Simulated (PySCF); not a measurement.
## Single-point calculation of C₂H₃Cl₂Si (charge +1)

C₂H₃Cl₂Si, charge +1, computed with HF/STO-3G, RHF (PySCF 2.14.0).

The geometry is that of the parent species in another charge or spin state. The geometry comes from this level: PBE0-D4/def2-TZVP.

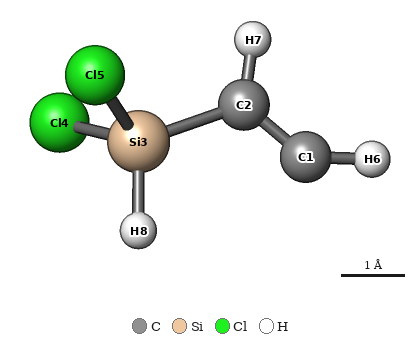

Fig. 1: The input geometry (ball-and-stick view, seen at a tilt; atoms are numbered from 1 in the order of the input). Bond lengths as drawn: Cl–Si 2.05 Å, C–C 1.30 Å, C–H 1.08 to 1.10 Å, C–Si 1.85 Å and H–Si 1.47 Å.

**Key numbers**

- outcome: converged
- total energy: −1271.033430 hartree
- basis functions: 40
- HOMO: −15.29 eV
- LUMO: −5.80 eV
- hardware: 1 thread of Intel Xeon @ 2.70GHz, 189 GiB of memory available, shared host
- wall time: 0.83 s
- peak memory: 0.1 GiB

Also noted for this run: dipole of an ion depends on the origin.

**Input (input.py)**
```python
from pyscf import gto, scf

molecule = gto.M(
    atom='input.xyz',
    max_memory=1860,
    verbose=4,
    charge=1,
    basis='sto-3g',
)

mf = scf.RHF(molecule)
mf.conv_tol = 1e-10
mf.kernel()
if not mf.converged:
    mf = mf.newton().run(mf.mo_coeff, mf.mo_occ)

e_final = mf.e_tot
print(f'total energy: {e_final:.8f} hartree')
```

**File input.xyz**
```
8
C2H3Cl2Si
C     -0.467200     1.549800     0.659300
C     -0.193600     0.279100     0.737900
Si     0.301600    -0.635800    -0.791100
Cl    -1.013100    -2.166600    -1.130900
Cl     2.164100    -1.443500    -0.534600
H     -0.772500     2.376400     1.285600
H     -0.249600    -0.262100     1.689000
H      0.322500     0.245600    -1.971100
```

Run as:
```bash
OMP_NUM_THREADS=1 python input.py
```

**Output**
```
PySCF version 2.14.0

[INPUT] num. atoms = 8
[INPUT] num. electrons = 62
[INPUT] charge = 1
[INPUT] spin (= nelec alpha-beta = 2S) = 0
[INPUT] symmetry False subgroup None
[INPUT] Mole.unit = angstrom
[INPUT] Symbol           X                Y                Z      unit          X                Y                Z       unit  Magmom
[INPUT]  1 C     -0.467200000000   1.549800000000   0.659300000000 AA   -0.882880045397   2.928697547851   1.245896433926 Bohr   0.0
[INPUT]  2 C     -0.193600000000   0.279100000000   0.737900000000 AA   -0.365850977716   0.527422561366   1.394428907317 Bohr   0.0
[INPUT]  3 Si     0.301600000000  -0.635800000000  -0.791100000000 AA    0.569941399169  -1.201487869998  -1.494962337143 Bohr   0.0
[INPUT]  4 Cl    -1.013100000000  -2.166600000000  -1.130900000000 AA   -1.914481536797  -4.094280621483  -2.137091274271 Bohr   0.0
[INPUT]  5 Cl     2.164100000000  -1.443500000000  -0.534600000000 AA    4.089556306171  -2.727819660810  -1.010247586192 Bohr   0.0
[INPUT]  6 H     -0.772500000000   2.376400000000   1.285600000000 AA   -1.459813431227   4.490745162416   2.429431905741 Bohr   0.0
[INPUT]  7 H     -0.249600000000  -0.262100000000   1.689000000000 AA   -0.471675640691  -0.495297217249   3.191747424390 Bohr   0.0
[INPUT]  8 H      0.322500000000   0.245600000000  -1.971100000000 AA    0.609436675172   0.464116736193  -3.724839164130 Bohr   0.0

nuclear repulsion = 320.20807044127
number of shells = 24
number of NR pGTOs = 120
number of NR cGTOs = 40
basis = sto-3g
ecp = {}

******** <class 'pyscf.scf.hf.RHF'> ********
method = RHF
initial guess = minao
damping factor = 0
level_shift factor = 0
DIIS = <class 'pyscf.scf.diis.CDIIS'>
diis_start_cycle = 1
diis_space = 8
diis_damp = 0
SCF conv_tol = 1e-10
SCF conv_tol_grad = None
SCF max_cycles = 50
direct_scf = True
direct_scf_tol = 1e-13
Set gradient conv threshold to 1e-05
Initial guess from minao.
init E= -1271.14036285106
  HOMO = -0.280455408780878  LUMO = -0.083878766109388  gap/eV = 5.34912
cycle= 1 E= -1270.88865409281  delta_E= 0.252  |g|= 0.494  |ddm|= 3.51
  HOMO = -0.499371461465747  LUMO = -0.35787265867653  gap/eV = 3.85038
cycle= 2 E= -1271.01370280522  delta_E= -0.125  |g|= 0.211  |ddm|= 1.29
  HOMO = -0.552408802315151  LUMO = -0.231549034127878  gap/eV = 8.73104
cycle= 3 E= -1271.02852519715  delta_E= -0.0148  |g|= 0.0842  |ddm|= 0.34
  HOMO = -0.560877941025123  LUMO = -0.222326292685389  gap/eV = 9.21246
cycle= 4 E= -1271.03210607476  delta_E= -0.00358  |g|= 0.0309  |ddm|= 0.136
  HOMO = -0.562553153296742  LUMO = -0.216874727999775  gap/eV = 9.40639
cycle= 5 E= -1271.03316058428  delta_E= -0.00105  |g|= 0.012  |ddm|= 0.0943
  HOMO = -0.562016167478239  LUMO = -0.214227454993114  gap/eV = 9.46381
cycle= 6 E= -1271.03342001091  delta_E= -0.000259  |g|= 0.00248  |ddm|= 0.061
  HOMO = -0.562104859740896  LUMO = -0.213018982594945  gap/eV = 9.49911
cycle= 7 E= -1271.0334299025  delta_E= -9.89e-06  |g|= 0.000599  |ddm|= 0.0108
  HOMO = -0.562019689306323  LUMO = -0.213145966119565  gap/eV = 9.49334
cycle= 8 E= -1271.03343040477  delta_E= -5.02e-07  |g|= 0.000172  |ddm|= 0.00238
  HOMO = -0.561999488047791  LUMO = -0.213142712350607  gap/eV = 9.49288
cycle= 9 E= -1271.03343044025  delta_E= -3.55e-08  |g|= 5.52e-05  |ddm|= 0.000517
  HOMO = -0.561993017919467  LUMO = -0.213149133172527  gap/eV = 9.49253
cycle= 10 E= -1271.03343044418  delta_E= -3.92e-09  |g|= 1.12e-05  |ddm|= 0.000184
  HOMO = -0.561995132188246  LUMO = -0.213146045395557  gap/eV = 9.49267
cycle= 11 E= -1271.03343044433  delta_E= -1.54e-10  |g|= 1.74e-06  |ddm|= 4.11e-05
  HOMO = -0.561994971147992  LUMO = -0.213146857663149  gap/eV = 9.49264
cycle= 12 E= -1271.03343044434  delta_E= -6.82e-12  |g|= 5.56e-07  |ddm|= 6.42e-06
  HOMO = -0.561995028703403  LUMO = -0.21314660599996  gap/eV = 9.49265
```

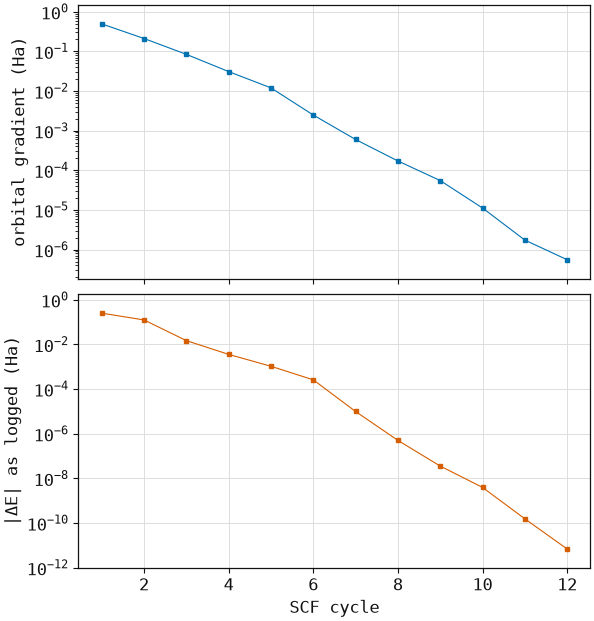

Fig. 2: Convergence of the self-consistent field: orbital gradient and size of the energy change against the SCF cycle. The residual falls at every step.

```
Extra cycle  E= -1271.03343044433  delta_E= 3.41e-12  |g|= 2.79e-07  |ddm|= 1.12e-06
converged SCF energy = -1271.03343044433
total energy: -1271.03343044 hartree
```

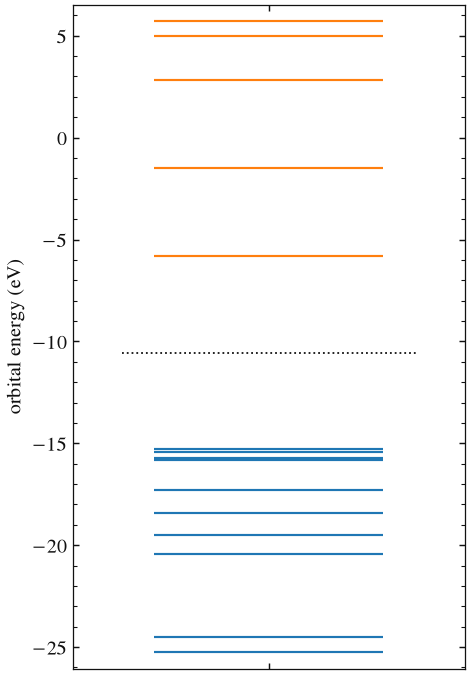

Fig. 3: Orbital energies near the frontier; the dotted line parts filled from empty levels, and levels within 0.02 eV of each other stand side by side. Highest filled −15.29 eV, lowest empty −5.80 eV, 9.49 eV apart.
